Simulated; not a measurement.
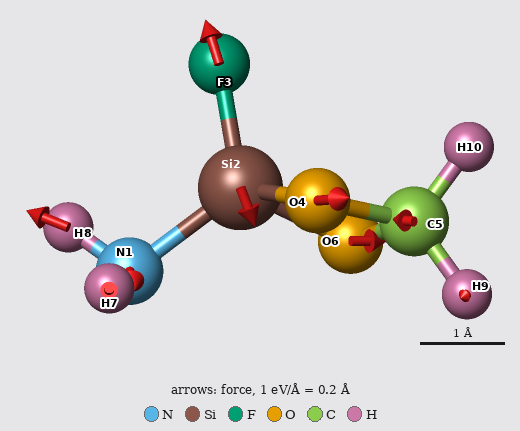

Starting geometry of CH$_{4}$FNO$_{2}$Si with the computed forces as red arrows. Style: ball-and-stick. Shown at a tilt.

The run was meant to prepare an end point of a later path (inversion) calculation, from a guessed geometry; whether the relaxed structure still is that end point isn't judged here.

Method: RKS r2SCAN/def2-SVP. Set-up: no spin polarisation; force threshold 0.015 eV/Å; at most 40 steps.

**Is this structure relaxed? If not, where do the atoms go?**

It isn't relaxed: the largest force vector, on O4, is 3.40 eV/Å. The final displacements have little in common with the starting forces (cosine between the two patterns 0.27). The energy falls by 20.0 kcal/mol in 9 geometry steps. The largest force component goes from 2.8 to 0.0086 eV/Å. H7 moves most after the best rigid fit: 0.72 Å. By element the largest moves are H 0.72 Å, O 0.33 Å, N 0.30 Å, F 0.24 Å, Si 0.09 Å, C 0.04 Å. Among the contacts that change: Si2–F3 1.545 → 1.611 Å, Si2–O4 1.616 → 1.682 Å, N1–H8 0.969 → 1.013 Å, Si2–O6 1.638 → 1.682 Å. Among the angles between lasting bonds that change: Si2–N1–H7 103.7° → 124.0°, Si2–N1–H8 107.7° → 122.6°, N1–Si2–F3 115.3° → 104.7°.

Run time: the r2SCAN/def2-SVP relaxation behind this (10 atoms in its input) needed 21 s (wall time) on 2 threads of Intel Xeon 6975P-C (Granite Rapids), with a peak memory of 0.21 GiB. The command was `dft run input.yaml --threads 2 --pin off --max-ram 3072MiB --backend cpu --events-out ev --progress --plain --runs-dir out`. The host was shared with other jobs. The program was a development build.
